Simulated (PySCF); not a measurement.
# Run report: CH₆BO₄PSi, NMR shielding calculation

The run: NMR shielding calculation of CH₆BO₄PSi. Method and program: GIAO PBE0/pcSseg-1 NMR shielding, non-relativistic, gas phase (PySCF 2.14.0).

The geometry comes from this level: PBE0-D3(BJ)/def2-SVP. Figures and captions count atoms from 1; the log counts them from 0 in places.

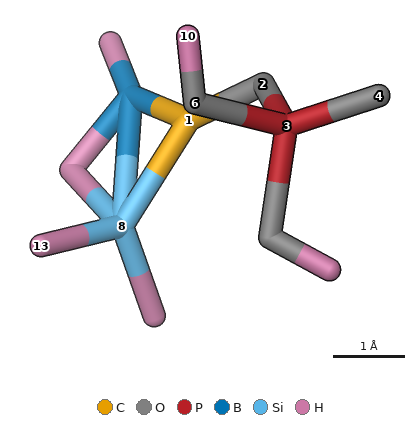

*The input geometry (stick view, seen at a tilt; atoms are numbered from 1 in the order of the input).*

### Input file
```
{"job": {"kind": "nmr", "xc": "PBE0", "basis": "pcSseg-1"}, "charge": 0, "multiplicity": 1}
C     -0.505685    -0.820998    -0.108001
O     -1.265781     0.051922     0.619604
P     -0.635310     1.485613     1.025263
O     -1.647827     2.414691     1.540402
O      0.179375     1.954453    -0.290002
O      0.633707     1.123192     1.936529
B     -0.487405    -2.206799    -0.447854
Si     0.889661    -0.740297    -1.219971
H     -0.291245     2.675153    -0.729816
H      0.365956     0.740426     2.782185
H     -0.959721    -3.307118    -0.375825
H      0.586384    -2.358904    -1.291168
H      2.314957    -0.718024    -0.777805
H      0.816445    -0.307941    -2.649113
```

The first line tells a small driver script what to run in PySCF; the rest is the geometry in Å.

Launched with:
```bash
OMP_NUM_THREADS=1 python <driver script> task.json out
```

### What the program printed
```
coarse grid: 13488 points
cycle   1  E = -997.2549832709  dE =  1.716e+00  |g| = 1.224e+00  |ddm| = 3.670e+00
cycle   2  E = -996.8779157862  dE =  3.771e-01  |g| = 1.870e+00  |ddm| = 2.280e+00
cycle   3  E = -997.5112382041  dE = -6.333e-01  |g| = 3.081e-01  |ddm| = 1.594e+00
cycle   4  E = -997.5278500968  dE = -1.661e-02  |g| = 8.079e-02  |ddm| = 2.486e-01
cycle   5  E = -997.5288840101  dE = -1.034e-03  |g| = 1.849e-02  |ddm| = 5.404e-02
cycle   6  E = -997.5289462639  dE = -6.225e-05  |g| = 9.616e-03  |ddm| = 2.216e-02
cycle   7  E = -997.5289701299  dE = -2.387e-05  |g| = 2.063e-03  |ddm| = 9.133e-03
cycle   8  E = -997.5289710125  dE = -8.825e-07  |g| = 5.858e-04  |ddm| = 2.510e-03
final grid: 123336 points
cycle   9  E = -997.6148269362  dE = -2.521e-05  |g| = 1.012e-02  |ddm| = 2.014e-02
cycle  10  E = -997.6148079854  dE =  1.895e-05  |g| = 1.432e-02  |ddm| = 1.547e-02
cycle  11  E = -997.6148445104  dE = -3.653e-05  |g| = 1.549e-03  |ddm| = 9.704e-03
cycle  12  E = -997.6148449346  dE = -4.242e-07  |g| = 3.906e-04  |ddm| = 1.285e-03
cycle  13  E = -997.6148449610  dE = -2.643e-08  |g| = 9.817e-05  |ddm| = 3.001e-04
cycle  14  E = -997.6148449626  dE = -1.566e-09  |g| = 3.534e-05  |ddm| = 9.489e-05
cycle  15  E = -997.6148449628  dE = -2.169e-10  |g| = 1.131e-05  |ddm| = 3.527e-05
```

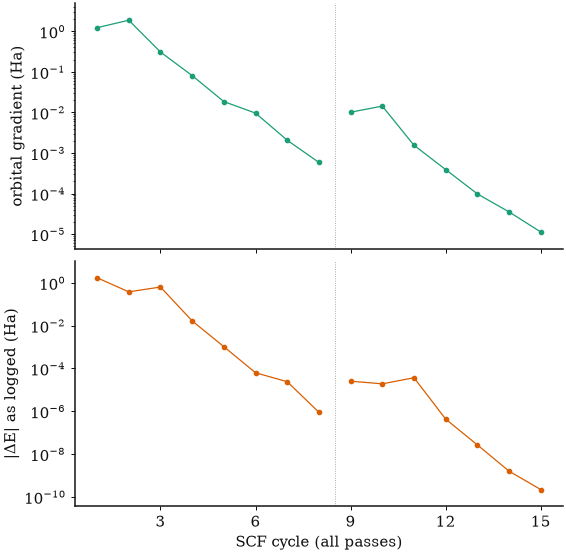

*Convergence of the self-consistent field: orbital gradient and size of the energy change against the SCF cycle. The dotted line marks the change from a coarse to the final integration grid.*

The first 8 cycles use a coarse grid, the final grid takes over at cycle 9, and the field converges after 15 cycles in all.

```
converged SCF energy = -997.6148449628

GIAO shielding tensors (ppm)
atom      isotropic    diamagn.    paramagn.     s11        s22        s33       span
  0 C       55.405     261.079    -205.673    -62.567    112.153    116.631    179.198
  1 O      203.211     400.099    -196.888    118.648    206.540    284.445    165.796
  2 P      320.758     965.442    -644.684    230.137    243.442    488.695    258.557
  3 O      177.761     393.653    -215.892    144.526    161.754    227.002     82.475
  4 O      243.454     393.982    -150.528    191.438    226.033    312.890    121.452
  5 O      230.091     391.986    -161.895    194.418    206.066    289.789     95.371
  6 B      103.174     201.266     -98.092     33.202    131.031    145.290    112.088
  7 Si     463.891     882.273    -418.382    394.092    419.549    578.032    183.940
  8 H       28.415      29.679      -1.264     20.998     23.044     41.204     20.206
  9 H       28.620      29.798      -1.178     21.933     23.047     40.880     18.947
 10 H       26.784      28.708      -1.924     24.333     24.625     31.395      7.063
 11 H       28.166      27.538       0.627     25.681     25.995     32.820      7.139
 12 H       26.279      29.508      -3.230     22.613     23.745     32.478      9.866
 13 H       26.230      29.194      -2.964     22.628     23.046     33.016     10.388
```

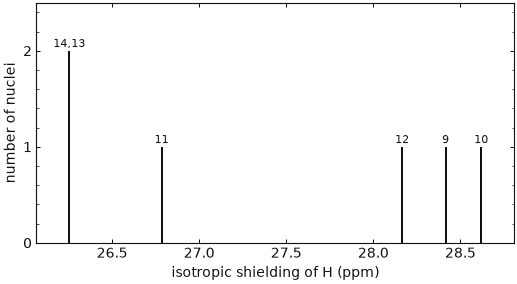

*Isotropic shieldings of the hydrogen nuclei in this fixed geometry, labelled by atom number; shielding grows to the right, so chemical shift grows to the left.*

The least shielded is H14 (26.2 ppm), the most shielded H10 (28.6 ppm).

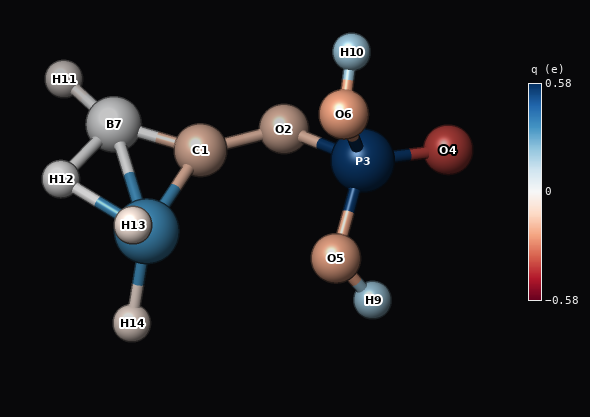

*Hirshfeld charges, as the colour of each atom (ball-and-stick view, seen at a tilt; atoms are numbered from 1 in the order of the input).*

By element: C −0.16, O −0.39 to −0.15, P +0.56, B +0.01, Si +0.34 and H −0.07 to +0.20 e.

### Summary

| quantity | value |
| --- | --- |
| outcome | converged |
| total energy | −997.614845 hartree |
| HOMO | −6.64 eV |
| LUMO | −0.76 eV |
| dipole moment | 3.24 D |
| isotropic shielding, C | 55.4 ppm |
| isotropic shielding, O | 177.8 to 243.5 ppm |
| isotropic shielding, P | 320.8 ppm |
| isotropic shielding, B | 103.2 ppm |
| isotropic shielding, Si | 463.9 ppm |
| hardware | 1 CPU thread, shared host |
| wall time | 24 s |
| peak memory | 0.88 GiB |

Hardware used: one thread of Arm Neoverse V2. The machine was shared with other jobs.
